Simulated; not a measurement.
# States layer by layer in Cr(100)

The density of states of Cr(100), projected onto the atoms of each layer (PBE, 14 × 14 k-points in the plane). Symbols along the top name the layers, the dashed line is the Fermi level. The brightest or darkest 1 % of values share one colour.

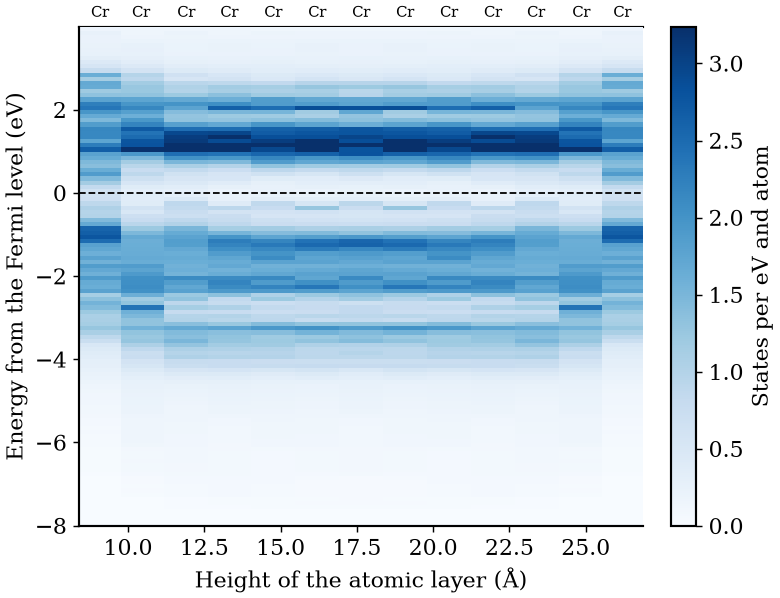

Within 1 eV of the Fermi level the lowest layer holds 1.37 states per eV and atom, the topmost 1.37 and the middle one 0.89. Of the filled states down to −8 eV, those at the surface spread less (root-mean-square width 1.18 eV) than those in the middle (1.34 eV), as atoms with fewer neighbours have narrower bands. Only some of the empty bands were computed, so the map stops below the last of them and may lack states near its top.

The run (SCF, bands and DOS, PBE, spin-polarised, Cr, 13 atoms, k-mesh 14×14×1, cutoff 420 eV) took 3.5 min on 4 threads of Intel Xeon 6975P-C (Granite Rapids), shared host.
